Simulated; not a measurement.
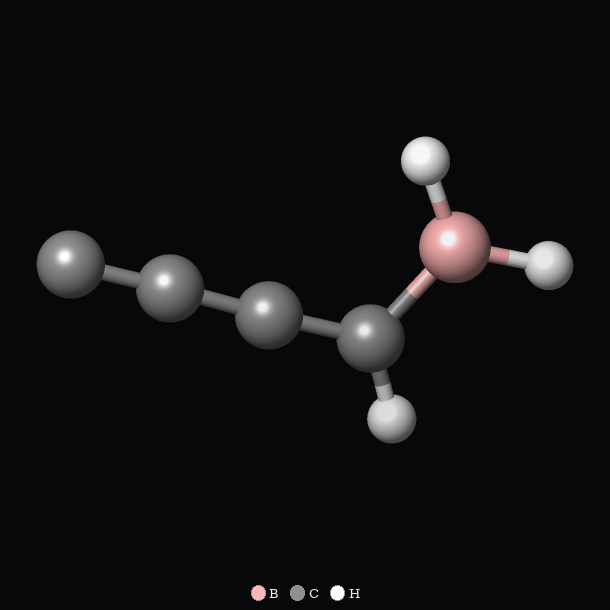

The computed structure is the end point of a PBE0-D4/def2-TZVP optimisation. No frequency run is at hand to confirm it as a minimum. Method: RKS B3LYP-D4/def2-TZVPP.

Computed properties:

The species is C4H3B.
- dispersion correction: −22.7 kJ/mol

Run time: the B3LYP-D4/def2-TZVPP run behind this (8 atoms in its input) took 3.1 s on 2 threads of Arm Neoverse V1. The host was shared, so the time is rough. The program was a development build.
